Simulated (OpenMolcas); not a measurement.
**Geometry relaxation, with input and output: GaHClO (part 1 of 4)**

The run: geometry relaxation of GaHClO, multiplicity 2, SMILES [O][GaH][Cl]. Method and program: CASSCF/ANO-R1, sfX2C (OpenMolcas 26.06).

The geometry comes from this level: PBE0-D4/def2-TZVP.

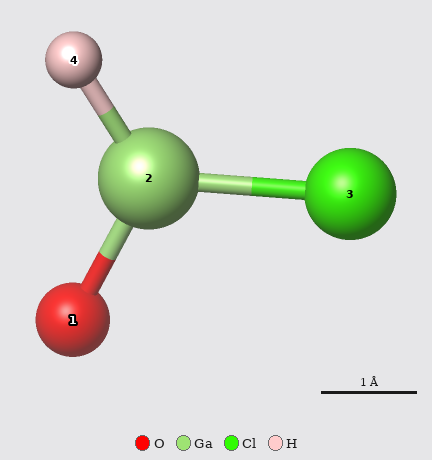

**Figure 1.** The starting structure (ball-and-stick view, seen at a tilt; atoms are numbered from 1 in the order of the input). Sticks mark near contacts. Bond lengths as drawn: Cl–Ga 2.13 Å, Ga–H 1.54 Å and Ga–O 1.80 Å.

## The input
```
&GATEWAY
Coord
4
angstrom
O       -1.739800      -0.117700      -0.212200
Ga       0.030900       0.144300      -0.061200
Cl       1.050700      -1.557300       0.708800
H        0.713700       1.470500      -0.455700
Basis=ANO-R1
Group=NoSym
RICD
>>> COPY $CurrDir/step2.RasOrb $Project.RasOrb
>>> EXPORT MOLCAS_MAXITER=40
>>> Do While
&SEWARD
&RASSCF
FileOrb=$Project.RasOrb
Spin=2
Nactel=7 0 0
Inactive=25
Ras2=6
OrbListing=Nothing
&SLAPAF
>>> EndDo
```

Launch command:
```bash
export MOLCAS_MEM=1860
pymolcas step9.inp > step9.log
```

## The program's output
```
--- Start Module: gateway ---

                                              &GATEWAY

                       available to each process: 1.9 GB of memory, 1 thread

++    Symmetry information:
      ---------------------

                    Character Table for C1

                             E
                    a        1  x, y, xy, Rz, z, xz, Ry, yz, Rx, I
--

++    Basis set information:
      ----------------------

      Basis set label: O.ANO-R...3S2P1D.

      Electronic valence basis set:
      ------------------
      Associated Effective Charge   8.000000 au
      Associated Actual Charge      8.000000 au
      Nuclear Model: Finite nucleus - Gaussian distribution
        Gaussian exponent, Xi/bohr**(-2):  5.86314E+08

      Shell  nPrim  nBasis  Cartesian Spherical Contaminant
         s      13       3        X
         p       8       2        X
         d       4       1                 X

      Basis set label: GA.ANO-R...5S4P3D1F.

      Electronic valence basis set:
      ------------------
      Associated Effective Charge  31.000000 au
      Associated Actual Charge     31.000000 au
      Nuclear Model: Finite nucleus - Gaussian distribution
        Gaussian exponent, Xi/bohr**(-2):  2.62670E+08

      Shell  nPrim  nBasis  Cartesian Spherical Contaminant
         s      20       5        X
         p      15       4        X
         d       9       3                 X
         f       6       1                 X

      Basis set label: CL.ANO-R...4S3P1D.

      Electronic valence basis set:
      ------------------
      Associated Effective Charge  17.000000 au
      Associated Actual Charge     17.000000 au
      Nuclear Model: Finite nucleus - Gaussian distribution
        Gaussian exponent, Xi/bohr**(-2):  3.84638E+08

      Shell  nPrim  nBasis  Cartesian Spherical Contaminant
         s      17       4        X
         p      11       3        X
         d       7       1                 X

      Basis set label: H.ANO-R...2S1P.

      Electronic valence basis set:
      ------------------
      Associated Effective Charge   1.000000 au
      Associated Actual Charge      1.000000 au
      Nuclear Model: Finite nucleus - Gaussian distribution
        Gaussian exponent, Xi/bohr**(-2):  2.12482E+09

      Shell  nPrim  nBasis  Cartesian Spherical Contaminant
         s       7       2        X
         p       4       1        X
--

++    Molecular structure info:
      -------------------------

                    ************************************************
                    **** Cartesian Coordinates / bohr, angstrom ****
                    ************************************************

     Center  Label                x              y              z                     x              y              z
        1      O1              -3.287746      -0.222421      -0.401000             -1.739800      -0.117700      -0.212200
        2      GA2              0.058393       0.272687      -0.115651              0.030900       0.144300      -0.061200
        3      CL3              1.985535      -2.942870       1.339438              1.050700      -1.557300       0.708800
        4      H4               1.348698       2.778842      -0.861148              0.713700       1.470500      -0.455700

                    ***************************************
                    *    InterNuclear Distances / bohr    *
                    ***************************************

               1 O1            2 GA2           3 CL3           4 H4
    1 O1       0.000000
    2 GA2      3.394583        0.000000
    3 CL3      6.183645        4.021315        0.000000
    4 H4       5.542195        2.915727        6.163290        0.000000

                    *******************************************
                    *    InterNuclear Distances / angstrom    *
                    *******************************************

               1 O1            2 GA2           3 CL3           4 H4
    1 O1       0.000000
    2 GA2      1.796336        0.000000
    3 CL3      3.272244        2.127988        0.000000
    4 H4       2.932803        1.542936        3.261472        0.000000
--

            Nuclear Potential Energy            240.93645485 au

--- Stop Module: gateway /rc=_RC_ALL_IS_WELL_ ---
--- Module gateway spent 5 seconds ---

>>> COPY step2.RasOrb step9.RasOrb

>>> EXPORT MOLCAS_MAXITER = 40

--- Start Module: seward ---

                                              &SEWARD

                       available to each process: 1.9 GB of memory, 1 thread

               SEWARD will generate:
                  Multipole Moment integrals up to order  2
                  Kinetic Energy integrals
                  Nuclear Attraction integrals (finite nuclei - Gaussian type)
                  One-Electron Hamiltonian integrals
                  Velocity integrals
                  Relativistic X2C integrals
                  Orbital angular momentum around (  0.1839  -0.7020   0.2613 )
                  Velocity quadrupole around (  0.1839  -0.7020   0.2613 )
                  Atomic mean-field integrals
                  RI decomposed two-electron repulsion integrals stored Cholesky style
                   - acCD auxiliary basis
                   - CD Threshold:   1.00E-04

                   Integrals are discarded if absolute value <: 1.00E-14
                   Integral cutoff threshold is set to       <: 1.00E-16

            Nuclear Potential Energy            240.93645485 au

      Basis set specifications :
      Symmetry species         a
      Basis functions           76

--- Stop Module: seward /rc=_RC_ALL_IS_WELL_ ---
--- Module seward spent 5 seconds ---

--- Start Module: rasscf ---

                                              &RASSCF

                       available to each process: 1.9 GB of memory, 1 thread

      Header of the ONEINT file:
      --------------------------

      OrdInt status: non-squared

      Cartesian coordinates in angstrom:
      -----------------------------------------------------
      No.  Label        X            Y            Z
      -----------------------------------------------------
       1   O1        -1.73980000  -0.11770000  -0.21220000
       2   GA2        0.03090000   0.14430000  -0.06120000
       3   CL3        1.05070000  -1.55730000   0.70880000
       4   H4         0.71370000   1.47050000  -0.45570000
      -----------------------------------------------------
      Nuclear repulsion energy =  240.93645485

++    Wave function specifications:
      -----------------------------

      Number of closed shell electrons          50
      Number of electrons in active shells       7
      Max number of holes in RAS1 space          0
      Max nr of electrons in RAS3 space          0
      Number of inactive orbitals               25
      Number of active orbitals                  6
      Number of secondary orbitals              45
      Spin quantum number                      0.5
      State symmetry                             1
--

++    Orbital specifications:
      -----------------------

      Symmetry species                           1
                                                 a
      Frozen orbitals                            0
      Inactive orbitals                         25
      Active orbitals                            6
      RAS1 orbitals                              0
      RAS2 orbitals                              6
      RAS3 orbitals                              0
      Secondary orbitals                        45
      Deleted orbitals                           0
      Number of basis functions                 76
--

++    CI expansion specifications:
      ----------------------------

      Number of CSFs                           210
      Number of determinants                   300
      Number of root(s) required                 1
      Root chosen for geometry opt.              1
      CI root used                               1

      highest root included in the CI            1
      max. size of the explicit Hamiltonian    200
--

++    Optimization specifications:
      ----------------------------

      RASSCF algorithm: LK RI/DF
      Maximum number of macro iterations       200
      Maximum number of SX iterations          100
      Threshold for RASSCF energy            1.000E-08
      Threshold for max MO rotation          1.000E-01
      Threshold for max BLB element          1.000E-04
      Level shift parameter                  5.000E-01
      Make Quasi-Newton update
--

      The MO-coefficients are taken from the file:
      step9.RasOrb
      Title: RASSCF average (pseudo-natural) orbitals

      Total molecular charge    0.00

      ************************************************************************************************************************
      *                                            Wave function control section                                             *
      ************************************************************************************************************************

                                         RASSCF iterations: Energy and convergence statistics
                                         ----------------------------------------------------

          iter iter root      energy       change     param      element    value   shift minimum  type update hh:mm:ss
 Nr of preliminary CI iterations:   1
      Total energies have been shifted. Add                -2000.00 au
        1   1   91    1  -478.70015280    0.00E+00   2.95E-01*  27  45 1  5.97E-02*  0.22   0.00    SX    NO    0:00:00
        2   4   32    1  -478.72104914   -2.09E-02*  1.16E-01*  28  47 1  1.38E-02*  0.22   0.00    SX    NO    0:00:00
        3   4   34    1  -478.72604408   -4.99E-03*  1.34E-01*  29  45 1 -2.54E-02*  0.22   0.00    SX    NO    0:00:00
        4   3   36    1  -478.73349874   -7.45E-03* -1.17E-01*  29  45 1 -1.65E-02*  0.22   0.00    SX    NO    0:00:00
        5   3   41    1  -478.73791784   -4.42E-03*  1.66E-01*  29  45 1 -1.47E-02*  0.22   2.02    QN   YES    0:00:00
        6   3   45    1  -478.74145256   -3.53E-03* -5.63E-02   29  54 1 -9.81E-03*  0.21   1.24    QN   YES    0:00:00
        7   3   42    1  -478.74197968   -5.27E-04* -8.79E-02   29  54 1 -8.74E-03*  0.21   1.55    QN   YES    0:00:00
        8   3   38    1  -478.74219629   -2.17E-04* -1.02E-01*  29  54 1 -4.96E-03*  0.21   1.62    QN   YES    0:00:00
        9   3   39    1  -478.74228059   -8.43E-05* -1.41E-01*  29  54 1 -1.92E-03*  0.21   1.74    QN   YES    0:00:00
       10   3   29    1  -478.74234379   -6.32E-05* -1.86E-01*  29  45 1  1.33E-03*  0.21   1.72    QN   YES    0:00:00
       11   3   25    1  -478.74240156   -5.78E-05* -1.79E-01*  29  54 1  2.03E-03*  0.21   1.58    QN   YES    0:00:00
       12   3   26    1  -478.74243990   -3.83E-05* -1.34E-01*  29  54 1  2.87E-03*  0.20   1.48    QN   YES    0:00:00
       13   3   25    1  -478.74246466   -2.48E-05*  9.66E-02   29  54 1  2.65E-03*  0.19   1.68    QN   YES    0:00:00
       14   3   22    1  -478.74248224   -1.76E-05*  5.64E-02   29  54 1  1.56E-03*  0.19   1.68    LS   YES    0:00:00
       15   3   23    1  -478.74248529   -3.05E-06* -2.25E-02   29  54 1  9.28E-04*  0.19   1.10    QN   YES    0:00:00
       16   3   23    1  -478.74249002   -4.74E-06* -1.75E-02   29  54 1  3.71E-04*  0.19   1.48    QN   YES    0:00:00
       17   3   18    1  -478.74249341   -3.38E-06* -2.10E-02   29  54 1 -1.46E-04*  0.19   1.35    QN   YES    0:00:00
       18   3   18    1  -478.74249563   -2.22E-06* -4.78E-02   29  54 1 -3.53E-04*  0.19   1.58    QN   YES    0:00:00
       19   3   24    1  -478.74249966   -4.03E-06* -9.69E-02   29  54 1 -5.78E-04*  0.19   1.62    QN   YES    0:00:00
       20   3   22    1  -478.74250915   -9.49E-06* -3.13E-01*  29  54 1 -9.44E-04*  0.19   2.32    QN   YES    0:00:00
       21   3   26    1  -478.74256705   -5.79E-05* -2.15E-01*  29  54 1 -2.31E-03*  0.20   2.50    LS   YES    0:00:00
       22   3   25    1  -478.74266068   -9.36E-05* -1.77E-01*  29  54 1 -3.45E-03*  0.21   2.50    LS   YES    0:00:00
       23   3   44    1  -478.74275748   -9.68E-05* -3.55E-01*  27  54 1  4.65E-03*  0.21   1.85    QN   YES    0:00:00
       24   3   44    1  -478.74266399    9.35E-05* -1.28E-01*  29  54 1 -8.18E-03*  0.20   0.48    QN   YES    0:00:00
       25   3   43    1  -478.74287741   -2.13E-04* -4.59E-02   27  54 1  6.84E-03*  0.20   1.86    QN   YES    0:00:00
       26   3   42    1  -478.74309227   -2.15E-04*  1.56E-01*  27  54 1  5.44E-03*  0.20   2.50    QN   YES    0:00:00
       27   3   34    1  -478.74435677   -1.26E-03*  1.58E-01*  24  26 1 -4.14E-03*  0.19   1.79    QN   YES    0:00:00
       28   3   32    1  -478.74484635   -4.90E-04*  1.22E-01*  25  30 1  8.35E-03*  0.19   0.67    QN   YES    0:00:00
       29   3   27    1  -478.74544206   -5.96E-04* -5.62E-02    7  26 1 -6.31E-03*  0.19   1.04    QN   YES    0:00:00
       30   3   33    1  -478.74510382    3.38E-04* -9.90E-02   29  54 1  5.85E-03*  0.19  -0.49    SX   YES    0:00:00
       31   3   31    1  -478.74839895   -3.30E-03* -9.54E-02   29  54 1  6.12E-03*  0.19   2.50    LS   YES    0:00:00
       32   3   37    1  -478.75233039   -3.93E-03* -9.32E-02   16  26 1 -6.73E-03*  0.19   2.50    LS   YES    0:00:00
       33   3   24    1  -478.75627091   -3.94E-03*  2.18E-01*  27  58 1 -8.98E-03*  0.19   2.50    QN   YES    0:00:00
       34   3   35    1  -478.76235717   -6.09E-03* -1.06E-01*  24  31 1 -1.52E-02*  0.19   1.12    QN   YES    0:00:00
       35   3   41    1  -478.76155513    8.02E-04* -6.47E-02   24  31 1 -1.02E-02*  0.19   0.08    SX   YES    0:00:00
       36   3   43    1  -478.76530086   -3.75E-03* -7.00E-02   29  54 1  9.50E-03*  0.19   2.50    LS   YES    0:00:00
       37   3   47    1  -478.76800779   -2.71E-03* -6.71E-02   29  54 1  8.73E-03*  0.19   1.92    QN   YES    0:00:00
       38   3   45    1  -478.76997750   -1.97E-03*  3.02E-02   29  54 1  6.83E-03*  0.20   1.35    QN   YES    0:00:00
       39   3   44    1  -478.77024050   -2.63E-04* -4.27E-02   25  30 1  4.38E-03*  0.20   0.90    QN   YES    0:00:00
       40   3   36    1  -478.76936635    8.74E-04* -3.76E-02   24  31 1 -5.58E-03*  0.20  -0.50    LS   YES    0:00:00
       41   3   44    1  -478.77017517   -8.09E-04* -2.84E-02   25  30 1  4.29E-03*  0.20   1.86    LS   YES    0:00:00
       42   3   42    1  -478.77040049   -2.25E-04*  2.02E-02   25  30 1  4.81E-03*  0.20   1.15    QN   YES    0:00:00
       43   3   36    1  -478.77049890   -9.84E-05*  1.27E-02   25  30 1  3.29E-03*  0.20   1.27    QN   YES    0:00:00
       44   3   42    1  -478.77043489    6.40E-05*  1.80E-02   25  30 1  3.34E-03*  0.20  -0.17    SX   YES    0:00:00
       45   3   35    1  -478.77067265   -2.38E-04*  2.13E-02   29  54 1  1.95E-03*  0.20   2.28    LS   YES    0:00:00
       46   3   34    1  -478.77078460   -1.12E-04* -2.01E-02   25  31 1 -2.14E-03*  0.20   1.10    QN   YES    0:00:00
       47   3   34    1  -478.77088375   -9.92E-05*  2.13E-02   25  31 1 -1.71E-03*  0.20   1.33    QN   YES    0:00:00
       48   3   33    1  -478.77093799   -5.42E-05* -2.45E-02   29  54 1 -1.54E-03*  0.20   1.28    QN   YES    0:00:00
       49   3   32    1  -478.77096228   -2.43E-05* -2.53E-02   29  54 1 -1.51E-03*  0.20   1.38    QN   YES    0:00:00
       50   3   32    1  -478.77097861   -1.63E-05* -3.09E-02   25  31 1  7.71E-04*  0.20   1.42    QN   YES    0:00:00
       51   3   32    1  -478.77099483   -1.62E-05*  4.62E-02   24  31 1  7.12E-04*  0.21   1.92    QN   YES    0:00:00
       52   3   33    1  -478.77101599   -2.12E-05* -6.52E-02   29  54 1  1.21E-03*  0.21   2.11    QN   YES    0:00:00
       53   3   33    1  -478.77104166   -2.57E-05* -8.08E-02   29  54 1  1.81E-03*  0.21   2.12    QN   YES    0:00:00
       54   3   33    1  -478.77106990   -2.82E-05* -8.26E-02   29  54 1  1.96E-03*  0.20   2.07    QN   YES    0:00:00
       55   3   33    1  -478.77109684   -2.69E-05* -6.39E-02   29  54 1  1.56E-03*  0.20   1.96    LS   YES    0:00:00
       56   3   33    1  -478.77110533   -8.48E-06*  1.30E-02   29  54 1  1.25E-03*  0.20   1.29    QN   YES    0:00:00
       57   3   32    1  -478.77111847   -1.31E-05*  1.65E-02   25  31 1 -6.83E-04*  0.20   2.34    LS   YES    0:00:00
       58   3   31    1  -478.77112513   -6.65E-06*  9.69E-03   16  26 1  3.28E-04*  0.20   1.09    QN   YES    0:00:00
       59   3   30    1  -478.77112805   -2.92E-06*  1.07E-02   29  54 1 -1.94E-04*  0.20   2.15    LS   YES    0:00:00
       60   3   30    1  -478.77112900   -9.54E-07*  8.71E-03   25  31 1  3.31E-04*  0.20   0.90    QN   YES    0:00:00
       61   3   29    1  -478.77113103   -2.03E-06* -3.61E-02   25  31 1  2.53E-04*  0.20   2.50    QN   YES    0:00:00
       62   3   30    1  -478.77113801   -6.98E-06* -2.44E-02    7  60 1  3.44E-04*  0.20   1.57    QN   YES    0:00:00
       63   3   31    1  -478.77114254   -4.53E-06* -3.80E-02   24  33 1 -3.14E-04*  0.20   2.47    QN   YES    0:00:00
       64   3   31    1  -478.77114960   -7.06E-06* -4.94E-02   29  36 1  4.05E-04*  0.20   2.36    QN   YES    0:00:00
       65   4   31    1  -478.77115868   -9.08E-06* -5.60E-02   29  36 1  4.50E-04*  0.21   2.50    LS   YES    0:00:00
       66   4   32    1  -478.77116398   -5.31E-06*  6.02E-02   29  36 1  5.05E-04*  0.21   1.44    QN   YES    0:00:00
       67   4   33    1  -478.77117638   -1.24E-05*  2.33E-01*  25  31 1 -4.74E-04*  0.21   2.50    QN   YES    0:00:00
       68   4   33    1  -478.77119666   -2.03E-05* -6.32E-02    7  26 1 -1.79E-03*  0.23   0.73    QN   YES    0:00:00
       69   3   33    1  -478.77122833   -3.17E-05* -3.97E-02   25  34 1 -8.44E-04*  0.23   1.49    QN   YES    0:00:00
       70   3   34    1  -478.77125934   -3.10E-05* -6.64E-02   25  34 1 -1.15E-03*  0.23   2.28    QN   YES    0:00:00
       71   3   38    1  -478.77131904   -5.97E-05*  9.22E-02    7  26 1  1.47E-03*  0.23   1.99    QN   YES    0:00:00
       72   3   37    1  -478.77139129   -7.23E-05*  6.42E-02    7  26 1  1.75E-03*  0.23   1.68    QN   YES    0:00:00
       73   3   37    1  -478.77148001   -8.87E-05* -9.80E-02   25  26 1  2.08E-03*  0.23   1.31    QN   YES    0:00:00
       74   3   36    1  -478.77155670   -7.67E-05*  6.37E-02   25  26 1  1.96E-03*  0.23   1.42    QN   YES    0:00:00
       75   3   32    1  -478.77168336   -1.27E-04*  7.17E-02    7  26 1 -2.28E-03*  0.23   1.56    QN   YES    0:00:00
       76   3   32    1  -478.77176400   -8.06E-05*  9.38E-02    7  26 1 -2.88E-03*  0.23   1.61    QN   YES    0:00:00
       77   3   35    1  -478.77183053   -6.65E-05*  5.21E-02    7  26 1 -2.22E-03*  0.23   1.18    QN   YES    0:00:00
       78   3   34    1  -478.77187977   -4.92E-05*  3.11E-02   27  54 1 -9.86E-04*  0.23   1.46    QN   YES    0:00:00
       79   3   30    1  -478.77190728   -2.75E-05* -1.62E-02    7  26 1  1.09E-03*  0.23   1.36    QN   YES    0:00:00
       80   3   29    1  -478.77191483   -7.55E-06* -5.30E-03    7  26 1  7.20E-04*  0.24   1.11    QN   YES    0:00:00
       81   3   28    1  -478.77191776   -2.93E-06* -5.13E-03    7  26 1  4.85E-04*  0.24   1.34    QN   YES    0:00:00
       82   3   25    1  -478.77191958   -1.82E-06*  7.94E-03   23  26 1 -1.19E-04*  0.24   1.67    QN   YES    0:00:00
```

The OpenMolcas run behind this (4 atoms in its input) took 1.7 min (wall time) on one thread of Intel Xeon Platinum 8259CL (Skylake/Cascade Lake). The host was shared with other jobs.
